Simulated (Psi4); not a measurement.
# MP2/cc-pwCVTZ (density fitting, density fitting for correlation, sweep point 5) run of C4H2 (1,3-butadiyne)

What is the vertical electron affinity of C4H2 (1,3-butadiyne) at MP2/cc-pwCVTZ (density fitting, density fitting for correlation, sweep point 5)? Input form: a Python script.

The results are computed with Psi4 1.11.

**1. The structure to begin with**

C4H2 has 6 atoms, charge 0, and is taken as a singlet. As SMILES, `C#CC#C`. The shape is that of a PBE0-D4/def2-TZVP optimisation.

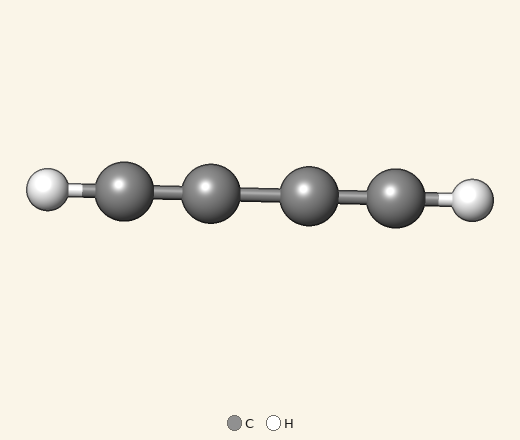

The structure, seen from a chosen angle (carbon grey, hydrogen white).

**2. The energy at MP2/cc-pwCVTZ (density fitting, density fitting for correlation, sweep point 5)**

run.py

```python
import psi4

psi4.set_memory('1600 MB')
psi4.set_num_threads(1)
psi4.set_output_file('output.dat', False)

m = psi4.geometry("""
0 1
C      2.68178593    -2.08283724     1.08602560
C      0.96937281    -0.75311255     0.39253391
C     -0.96958068     0.75277240    -0.39264729
C     -2.68180483     2.08279944    -1.08604450
H      4.19498413    -3.25775556     1.69878820
H     -4.19475736     3.25811461    -1.69865592
units au
symmetry c1
""")

psi4.set_options({
    'basis': 'cc-pwCVTZ',
    'puream': True,
    'scf_type': 'df',
    'num_frozen_docc': 0,
})

result = psi4.energy('mp2', molecule=m)
print(f'total energy {result:.8f} hartree = {result * 27.211386:.5f} eV')
for k, v in sorted(psi4.core.scalar_variables().items()):
    print(f'{k:45s} {v:18.10f}')
```

The run is started by

```
$ python run.py
```

output.dat:

```text
[...]
  Running in c1 symmetry.
[...]
  Nuclear repulsion =   77.394978195692673
[...]
  Multiplicity = 1
[...]
  Nalpha       = 13
  Nbeta        = 13
[...]
    Number of basis functions: 200
[...]
   @DF-RHF iter   1:  -152.49429987214475   -1.18936e+00   1.72096e-03 ADIIS/DIIS
[...]
   @DF-RHF iter   9:  -152.55301754283519   -7.81881e-11   4.62346e-09 DIIS
[...]
    Orbital Energies [Eh]
    ---------------------
    Doubly Occupied:
       1A    -11.264662     2A    -11.263482     3A    -11.256472
       4A    -11.256386     5A     -1.092880     6A     -1.021224
       7A     -0.851765     8A     -0.731998     9A     -0.705006
      10A     -0.493266    11A     -0.493266    12A     -0.369983
      13A     -0.369983
[...]
  @DF-RHF Final Energy:  -152.55301754283519
   => Energetics <=
    Nuclear Repulsion Energy =             77.3949781956926728
    One-Electron Energy =                -357.5552480543309457
    Two-Electron Energy =                 127.6072523158030805
    Total Energy =                       -152.5530175428352209
[...]
 Multipole Moments:
 ------------------------------------------------------------------------------------
     Multipole            Electronic (a.u.)      Nuclear  (a.u.)        Total (a.u.)
 ------------------------------------------------------------------------------------
 L = 1.  Multiply by 2.5417464519 to convert [e a0] to [Debye]
 Dipole X            :         -0.0001911            0.0003054            0.0001143
 Dipole Y            :         -0.0000610            0.0000998            0.0000387
 Dipole Z            :          0.0000023           -0.0000018            0.0000005
 Magnitude           :                                                    0.0001207
[...]
```

Standard output:

```text
total energy -153.34635265 hartree = -4172.76679 eV
CURRENT CORRELATION ENERGY                         -0.7933351025
CURRENT ENERGY                                   -153.3463526453
CURRENT REFERENCE ENERGY                         -152.5530175428
CUSTOM SCS-MP2 CORRELATION ENERGY                  -0.8037119454
CUSTOM SCS-MP2 TOTAL ENERGY                      -153.3567294882
DD SOLVATION ENERGY                                 0.0000000000
HF KINETIC ENERGY                                 152.3259326705
HF POTENTIAL ENERGY                              -304.8789502134
HF TOTAL ENERGY                                  -152.5530175428
HF VIRIAL RATIO                                     2.0014907827
MP2 CORRELATION ENERGY                             -0.7933351025
MP2 DOUBLES ENERGY                                 -0.7933351025
MP2 OPPOSITE-SPIN CORRELATION ENERGY               -0.6222310514
MP2 SAME-SPIN CORRELATION ENERGY                   -0.1711040511
MP2 SINGLES ENERGY                                 -0.0000000000
MP2 TOTAL ENERGY                                 -153.3463526453
NUCLEAR REPULSION ENERGY                           77.3949781957
ONE-ELECTRON ENERGY                              -357.5552480543
PCM POLARIZATION ENERGY                             0.0000000000
PE ENERGY                                           0.0000000000
SCF ITERATION ENERGY                             -152.5530175428
SCF ITERATIONS                                      9.0000000000
SCF TOTAL ENERGY                                 -152.5530175428
SCS-MP2 CORRELATION ENERGY                         -0.8037119454
SCS-MP2 TOTAL ENERGY                             -153.3567294882
TWO-ELECTRON ENERGY                               127.6072523158
```

Wall time 6 s (1 thread of Intel Xeon at 2.70GHz, shared host); peak memory 0.38 GiB.

**3. The doublet anion, same level**

c4h2.py

```python
import psi4

psi4.set_memory(1600000000)
psi4.set_num_threads(1)
psi4.set_output_file('psi4.out', False)

m = psi4.geometry("""
-1 2
C      2.68178593    -2.08283724     1.08602560
C      0.96937281    -0.75311255     0.39253391
C     -0.96958068     0.75277240    -0.39264729
C     -2.68180483     2.08279944    -1.08604450
H      4.19498413    -3.25775556     1.69878820
H     -4.19475736     3.25811461    -1.69865592
units bohr
symmetry c1
""")

psi4.set_options({
    'reference': 'uhf',
    'puream': True,
    'scf_type': 'df',
    'num_frozen_docc': 0,
    'maxiter': 100,
})

energy_value = psi4.energy('mp2/cc-pwCVTZ')
print(f'total energy {energy_value:.8f} hartree = {energy_value * 27.211386:.5f} eV')
```

The run is started by

```
$ python c4h2.py
```

psi4.out:

```text
[...]
  Running in c1 symmetry.
[...]
  Nuclear repulsion =   77.394978195692673
[...]
  Multiplicity = 2
[...]
  Nalpha       = 14
  Nbeta        = 13
[...]
    Number of basis functions: 200
[...]
   @DF-UHF iter   1:  -152.32211925097789   -1.01718e+00   2.53392e-03 ADIIS/DIIS
[...]
   @DF-UHF iter  15:  -152.47386013676615   -8.69704e-12   4.74043e-09 DIIS
[...]
   @S^2 Observed:                8.025094645E-01
[...]
    Orbital Energies [Eh]
    ---------------------
    Alpha Occupied:
       1A    -11.013713     2A    -11.012327     3A    -10.992795
       4A    -10.992779     5A     -0.851046     6A     -0.783437
       7A     -0.621640     8A     -0.497968     9A     -0.462998
      10A     -0.293103    11A     -0.248628    12A     -0.185522
      13A     -0.135383    14A      0.045777
    Alpha Virtual:
      15A      0.298604    16A      0.300432    17A      0.331065
      18A      0.443789    19A      0.459314    20A      0.476518
      21A      0.501146    22A      0.613512    23A      0.614954
      24A      0.616966    25A      0.627849    26A      0.676587
[...]
  @DF-UHF Final Energy:  -152.47386013676615
   => Energetics <=
    Nuclear Repulsion Energy =             77.3949781956926728
    One-Electron Energy =                -363.8494673454712256
    Two-Electron Energy =                 133.9806290130124182
    Total Energy =                       -152.4738601367661488
  UHF NO Occupations:
  HONO-2 :   12  A 1.9983575
  HONO-1 :   13  A 1.9801150
[...]
 Multipole Moments:
 ------------------------------------------------------------------------------------
     Multipole            Electronic (a.u.)      Nuclear  (a.u.)        Total (a.u.)
 ------------------------------------------------------------------------------------
 L = 1.  Multiply by 2.5417464519 to convert [e a0] to [Debye]
 Dipole X            :         -0.0002353            0.0003054            0.0000701
 Dipole Y            :         -0.0000605            0.0000998            0.0000392
 Dipole Z            :          0.0000102           -0.0000018            0.0000084
 Magnitude           :                                                    0.0000808
[...]
```

Standard output:

```text
total energy -153.27502672 hartree = -4170.82592 eV
```

Wall time 7.5 s (1 thread of Intel Xeon at 2.70GHz, shared host); peak memory 0.38 GiB.

**4. Results**

Level: MP2/cc-pwCVTZ (density fitting, density fitting for correlation, sweep point 5).

| quantity | value |
| --- | --- |
| singlet C4H2: total energy | -153.34635 Eh |
| singlet C4H2: HOMO energy (Hartree–Fock orbitals) | -10.07 eV |
| singlet C4H2: LUMO energy (Hartree–Fock orbitals) | 3.00 eV |
| singlet C4H2: HOMO–LUMO gap (Hartree–Fock orbitals) | 13.06 eV |
| singlet C4H2: correlation energy | -793.3 mEh |
| doublet anion: total energy | -153.27503 Eh |
| doublet anion: HOMO energy (Hartree–Fock orbitals) (highest over α and β) | 1.25 eV |
| doublet anion: LUMO energy (Hartree–Fock orbitals) (lowest over α and β) | 8.13 eV |
| doublet anion: correlation energy | -801.2 mEh |
| doublet anion: ⟨S²⟩ of the reference determinant | 0.803 |
| vertical electron affinity (to the doublet anion) | -1.941 eV |

**Reading.** The anion lies 1.94 eV (45 kcal/mol) above the neutral: the electron isn't bound at this level, and such a value depends on the basis. Without diffuse functions anions come out too high. The HOMO (doublet anion) lies at positive energy, 1.25 eV: the electron is unbound at this level or held by a compact basis; values depend on the basis.
